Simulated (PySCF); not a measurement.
```xyz
5
charge 0, multiplicity 1
Cl   -1.3065    1.1217   -0.6532
C    -0.2895   -0.3676   -0.5787
Cl   -0.9553   -1.6884   -1.4806
Cl    1.2902    0.1707   -1.0957
H    -0.1107   -0.6504    0.4295
```

Geometry: a frame of a GFN2-xTB molecular-dynamics simulation, not a minimum.

What structure does this define?

The molecule is CHCl₃. Its SMILES string is `ClC(Cl)Cl`. Among its groups: C–Cl bond. Coordination: 1 C tetrahedral.

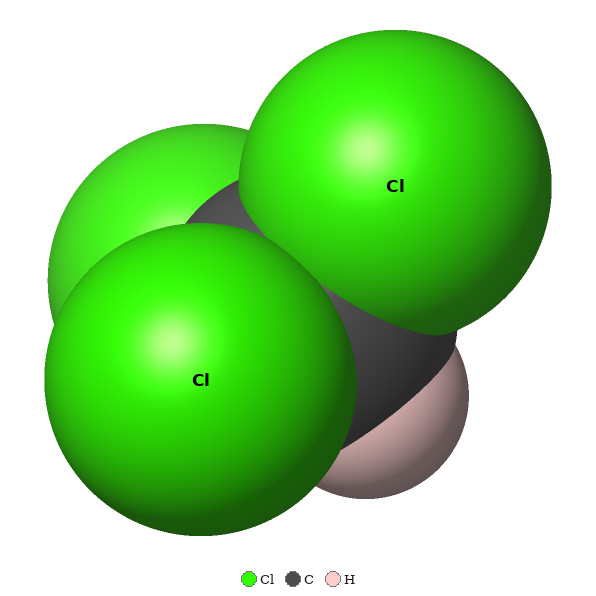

Run time: the TDDFT PBE0/def2-SVPD run behind this (5 atoms in its input) took 7.3 s of wall time on one thread of Arm Neoverse N1, with a peak memory of 0.45 GiB. The host was shared with other jobs, which can slow a run.
